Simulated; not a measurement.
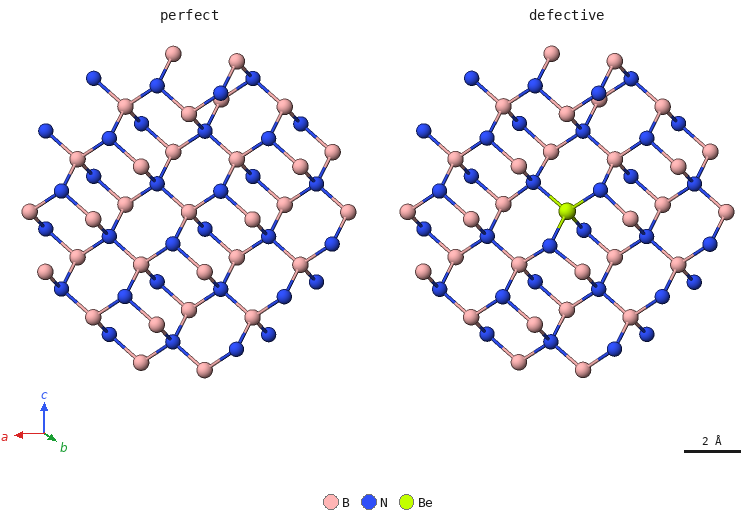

Left: perfect BN. Right: the same region with one point defect, after relaxing the atoms in a supercell of 64 sites. The picture is a ball-and-stick view of the atoms within 6.0 Å of one point, in a slice 3.4 Å thick across the line of sight, seen from a free direction.

Method: DFT, PBEsol, PAW, plane waves. Settings: plane-wave cutoff 420 eV; k-point mesh 1 × 1 × 1; mesh shifted by (0.25, 0.25, 0.25); collinear spin. Fermi-Dirac smearing of 0.01 eV. The axes drawn are those of the host's conventional cell.

**What kind of defect was made?**

A boron atom is replaced by beryllium.

The charge state of the cell is 0.

**What does the relaxation do around it?**

In the host the B atom has 4 N at 1.56 Å; the Be atom ends with 4 N at 1.63 to 1.69 Å. Of the host's atoms, a nitrogen atom moves furthest from its site, by 0.10 Å. The cell's net moment is 1.00 μB.

Limits of the set-up: the periodic images lie only 7.2 Å apart, so the values are limited by the cell's size.

Cost: the PBEsol relaxation behind this (64 atoms in its input) took 4 s of wall time on one NVIDIA GB200 GPU, with 8 threads of Arm Neoverse V2. The machine was shared, so the time is rough. The program was a development build.
